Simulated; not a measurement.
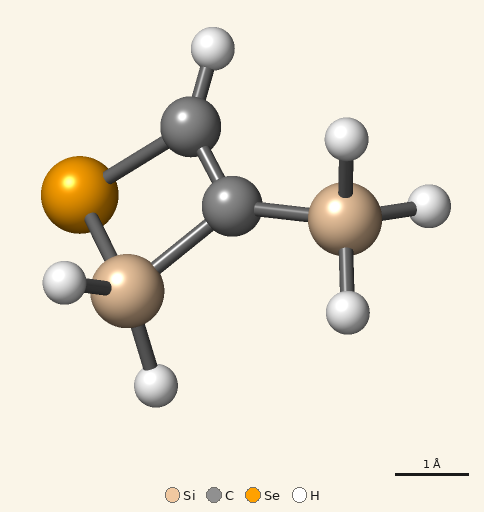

This is the input geometry for a relaxation of C2H6SeSi2 (coarse preliminary run). Style: ball-and-stick. Shown at a tilt.

The start comes from a force field.

The calculation used RKS PBE-D4/def2-SVP.

Input
```yaml
crystal:
  periodic: [false, false, false]
  atoms:
    - {symbol: Si, position_ang: [-1.662500, -0.433100, -0.212400]}
    - {symbol: C, position_ang: [0.019100, 0.003100, 0.251800]}
    - {symbol: C, position_ang: [0.508100, 0.675800, 1.341700]}
    - {symbol: Se, position_ang: [2.533100, 0.297500, 1.115800]}
    - {symbol: Si, position_ang: [1.565700, -0.044200, -0.767700]}
    - {symbol: H, position_ang: [-2.247900, -1.391300, 0.688200]}
    - {symbol: H, position_ang: [-1.707500, -0.898500, -1.598200]}
    - {symbol: H, position_ang: [-2.490300, 0.847700, -0.144900]}
    - {symbol: H, position_ang: [0.045700, 1.133700, 2.252900]}
    - {symbol: H, position_ang: [1.674700, 1.123400, -1.624800]}
    - {symbol: H, position_ang: [1.827400, -1.371100, -1.281900]}
basis:
  gaussian: {orbitals: def2-SVP}
hamiltonian: {xc: pbe, dispersion: d4}
relax: {f_tol: 0.03, max_steps: 200}
```

Command:
```bash
dft run in.yaml --threads 4 --pin off --events-out ev --progress --plain --max-ram 10444MiB
```

What does the optimiser find from here?

Answer. The largest move after the best rigid fit is that of Se4, 0.44 Å. Largest moves by element: Se 0.44 Å, H 0.41 Å, C 0.20 Å, Si 0.17 Å. Among the contacts that change: Se4–Si5 2.145 → 2.341 Å, C3–Se4 2.072 → 1.938 Å, Si1–C2 1.798 → 1.870 Å, Si1–H6 1.439 → 1.507 Å. Bond angles that change, for instance: C2–C3–Se4 99.9° → 113.6°, H10–Si5–H11 120.9° → 109.7°, Si1–C2–Si5 129.2° → 136.0°. Over 4 accepted moves (5 points after the start) the energy falls by 99.8 kJ/mol. The largest force component goes from 3.3 to 0.026 eV/Å. The line search rejected the trial step at point 4 of the run, counted from 0.

Step by step:

| step | E − E(0), kJ/mol | largest force component, eV/Å | note |
| --- | --- | --- | --- |
| 0 | 0.00 | 3.2734 |  |
| 1 | -74.57 | 0.9050 |  |
| 2 | -92.90 | 0.5380 |  |
| 3 | -98.45 | 0.2588 |  |
| 4 | -91.24 | 0.9051 | rejected |
| 5 | -99.84 | 0.0258 |  |

The structure at the end:

```xyz
11

Si   -1.7763   -0.3119   -0.1976
C     0.0222    0.0459    0.1682
C     0.5706    0.4909    1.3400
Se    2.4941    0.7144    1.2603
Si    1.6319   -0.0316   -0.7842
H    -2.3416   -1.3201    0.7693
H    -1.8962   -0.8672   -1.5910
H    -2.6214    0.9335   -0.1113
H     0.0510    0.7274    2.2887
H     1.8071    0.9484   -1.9105
H     2.1241   -1.3868   -1.2113
```

After the run, drawn alike:

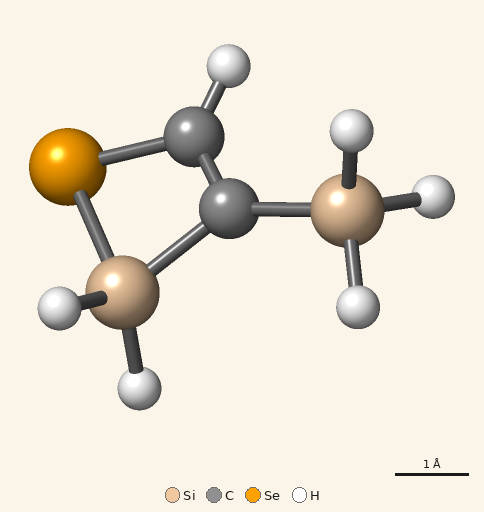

The run behind this (11 atoms in its input) took 19 s (wall time) on 4 threads of Arm Neoverse N1. The host was shared with other jobs. The program was a development build.
